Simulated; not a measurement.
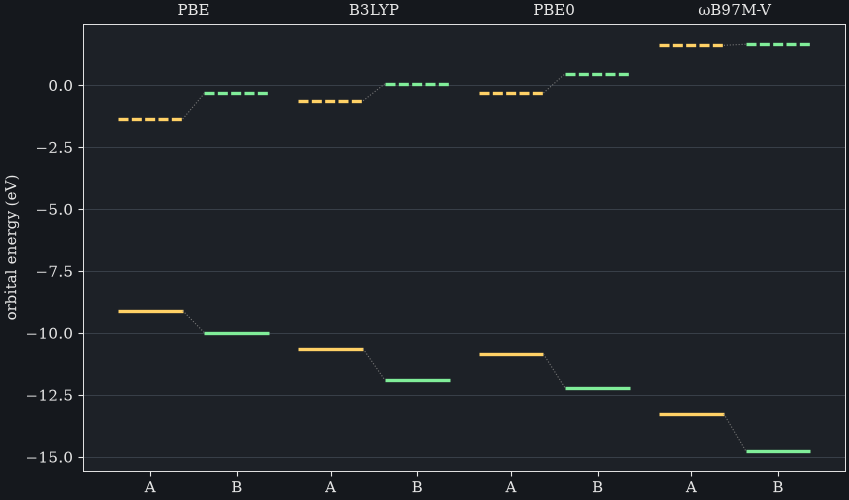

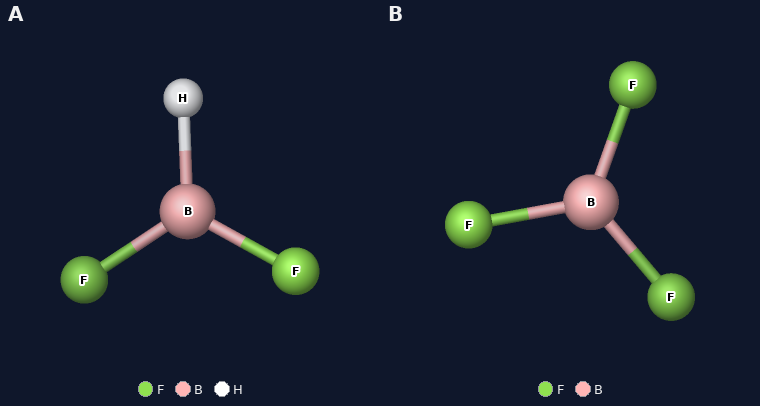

One change: A, BHF₂ (SMILES FBF), becomes B, BF₃ (SMILES FB(F)F). H on B is replaced by F. HOMO (solid) and LUMO (dashed) computed in def2-TZVPP at PBE0-D4/def2-TZVP geometries, both minima by their frequencies, gas phase. Empty levels above zero depend strongly on the basis.

### What does the change do to HOMO and LUMO?

PBE: the HOMO falls by 0.88 eV, the LUMO rises by 1.03 eV, and the separation goes from 7.74 to 9.65 eV. B3LYP: the HOMO falls by 1.25 eV, the LUMO rises by 0.68 eV, and the separation goes from 10.01 to 11.94 eV. PBE0: the HOMO falls by 1.36 eV, the LUMO rises by 0.78 eV, and the separation goes from 10.54 to 12.68 eV. ωB97M-V: the HOMO falls by 1.48 eV, the LUMO rises by 0.04 eV, and the separation goes from 14.88 to 16.40 eV.

### Do the functionals agree on the effect?

They agree on the direction for both levels; the HOMO shift lies between −1.48 and −0.88 eV and the LUMO shift between 0.04 and 1.03 eV, while the separations themselves differ by up to 7.1 eV between functionals.
